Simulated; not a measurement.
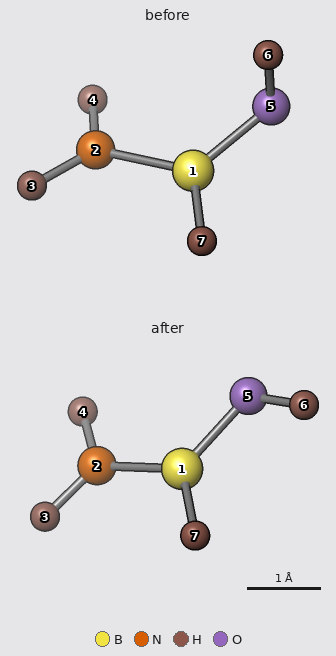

The structure of BNH4O before (top) and after (bottom) a relaxation, at one scale.

Style: ball-and-stick. Shown at a tilt.

The run prepares the start of a later molecular dynamics calculation, from a guessed geometry.

All numbers below come from RKS r2SCAN-D4/def2-SVP.

Input
```yaml
crystal:
  periodic: [false, false, false]
  atoms:
    - { symbol: B, position_ang: [0.0, 0.0, 0.0] }
    - { symbol: "N", position_ang: [0.0, 0.0, 1.55] }
    - { symbol: H, position_ang: [-0.877, -0.2713, 2.08] }
    - { symbol: H, position_ang: [0.877, 0.2713, 2.08] }
    - { symbol: O, position_ang: [1.2211, 0.0, -0.705] }
    - { symbol: H, position_ang: [1.5209, -0.9519, -0.8599] }
    - { symbol: H, position_ang: [-1.0305, 0.0, -0.595] }
basis:
  gaussian: { orbitals: def2-SVP }
hamiltonian:
  xc: r2scan
  dispersion: d4
relax:
  f_tol: 0.02
  max_steps: 40
output:
  orbitals: {}
```

Command:
```bash
dft run input.yaml --threads 1 --pin off --max-ram 2048MiB --backend cpu --events-out ev --progress --plain --runs-dir out
```

Describe what moved and what it gained.

Answer. The largest move after the best rigid fit is that of H6, 0.72 Å. By element the largest moves are H 0.72 Å, O 0.46 Å, B 0.26 Å, N 0.04 Å. Among the contacts that change: B1–N2 1.550 → 1.403 Å, N2–H3 1.060 → 1.010 Å, O5–H6 1.010 → 0.962 Å, B1–O5 1.410 → 1.372 Å. Bond angles that change, for instance: H3–N2–H4 120.0° → 114.5°, B1–N2–H3 120.0° → 123.0°, B1–O5–H6 109.5° → 112.1°. Among other motions, groups turn about B1–O5 by about 90°. The energy falls by 100.0 kJ/mol in 9 geometry steps. Largest force component: 3.4 eV/Å at the start, 0.0039 eV/Å at the end. The run took 25 s on 1 thread of Arm Neoverse V1, on a shared host, peak memory 0.13 GiB.
